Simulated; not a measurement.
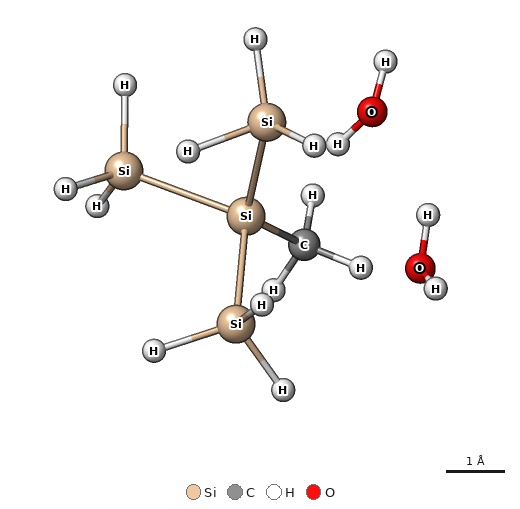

This is the input geometry for a relaxation of CH16O2Si4 (started from a transition state, displaced along its imaginary mode). Style: ball-and-stick. Shown at a tilt.

The calculation used RKS PBE0-D4/def2-TZVP.

Input
```yaml
crystal:
  periodic: [false, false, false]
  atoms:
    - {symbol: Si, position_ang: [-0.440317, -0.157372, -0.509386]}
    - {symbol: Si, position_ang: [-0.336475, 0.041597, 1.975681]}
    - {symbol: Si, position_ang: [1.162762, -1.869750, -0.616049]}
    - {symbol: Si, position_ang: [-2.596874, -1.033660, -0.591742]}
    - {symbol: C, position_ang: [-0.151883, 1.060860, -1.960008]}
    - {symbol: H, position_ang: [2.205396, 1.597793, 0.606217]}
    - {symbol: O, position_ang: [2.649712, 1.050214, -0.003339]}
    - {symbol: H, position_ang: [0.094711, 1.418473, 0.711466]}
    - {symbol: O, position_ang: [0.356693, 1.928404, 1.431041]}
    - {symbol: H, position_ang: [0.996104, -0.128494, 2.705354]}
    - {symbol: H, position_ang: [-0.828696, -1.343350, 1.806796]}
    - {symbol: H, position_ang: [-1.364496, 0.662418, 2.788976]}
    - {symbol: H, position_ang: [0.515485, -3.177513, -0.919534]}
    - {symbol: H, position_ang: [1.876549, -2.019073, 0.686426]}
    - {symbol: H, position_ang: [2.160995, -1.597316, -1.688714]}
    - {symbol: H, position_ang: [-3.113487, -1.072378, -1.990692]}
    - {symbol: H, position_ang: [-3.536052, -0.199343, 0.215190]}
    - {symbol: H, position_ang: [-2.630795, -2.415942, -0.040081]}
    - {symbol: H, position_ang: [0.869959, 1.446138, -1.936547]}
    - {symbol: H, position_ang: [-0.294710, 0.543574, -2.920101]}
    - {symbol: H, position_ang: [-0.852413, 1.905699, -1.930156]}
    - {symbol: H, position_ang: [3.407532, 0.675150, 0.441691]}
    - {symbol: H, position_ang: [-0.149698, 2.684071, 1.737512]}
basis:
  gaussian: {orbitals: def2-TZVP}
hamiltonian: {xc: pbe0, dispersion: d4}
relax: {f_tol: 0.005, max_steps: 200}
```

Launched with:
```bash
dft run in.yaml --threads 4 --pin off --events-out ev --progress --plain --max-ram 66560MiB --backend cuda --devices 0, --max-vram 37GiB
```

**Where does the relaxation end?**

Over 35 accepted moves (38 points after the start) the energy falls by 1.847 eV. Largest force component: 3.9 eV/Å at the start, 0.0023 eV/Å at the end. The line search rejected the trial steps at points 10, 18, 20 of the run, counted from 0. H8 moves most after the best rigid fit: 2.51 Å. Largest moves by element: H 2.51 Å, O 1.42 Å, Si 0.66 Å, C 0.57 Å. Near-neighbour distances that change, for instance: Si1–H8 2.064 → 4.775 Å, Si2–H8 1.918 → 4.248 Å, Si2–O9 2.083 → 3.610 Å, Si1–Si2 2.495 → 2.343 Å. Bond angles that change, for instance: Si1–Si2–H11 78.3° → 112.0°, Si2–Si1–C5 134.2° → 111.5°, H8–O9–H23 122.4° → 105.8°. Among other motions, groups turn about Si1–Si4 by about 25°. The run took about 90 s of wall time on a shared GPU.

The structure at the end:

```xyz
23

Si   -0.5764   -0.5399   -0.4431
Si   -0.6108   -0.0721    1.8529
Si    1.1740   -2.0317   -0.8918
Si   -2.6045   -1.6182   -0.8917
C    -0.4446    1.0388   -1.4686
H     2.1686    1.4929    0.6276
O     2.4193    0.7057    0.1152
H     1.1554    3.6852    0.9519
O     1.3688    2.9255    1.4994
H     0.7027   -0.2615    2.5242
H    -1.6207   -0.8944    2.5752
H    -1.0083    1.3583    2.0739
H     0.6287   -3.3591   -1.3005
H     2.0227   -2.2593    0.3089
H     2.0192   -1.5252   -2.0049
H    -2.7159   -1.9792   -2.3335
H    -3.7693   -0.7524   -0.5485
H    -2.7077   -2.8680   -0.0888
H     0.5363    1.4925   -1.3237
H    -0.5615    0.8068   -2.5295
H    -1.2231    1.7519   -1.1882
H     3.1166    0.2809    0.6185
H     0.5302    2.6227    1.8652
```

The end point in the same view:

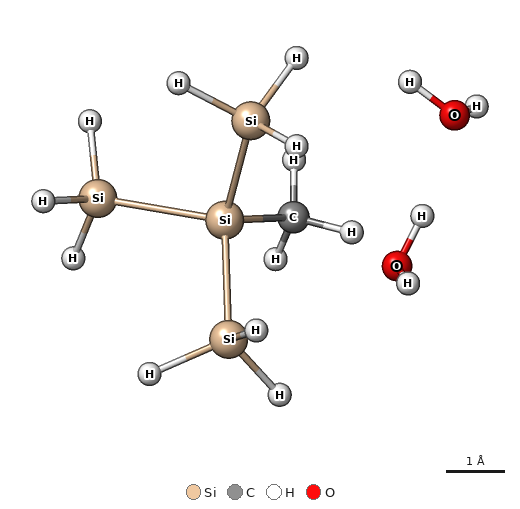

Hardware: one NVIDIA H100 GPU, with 4 threads of AMD EPYC 7R13. The host and GPU were shared with other jobs. The program was a development build.
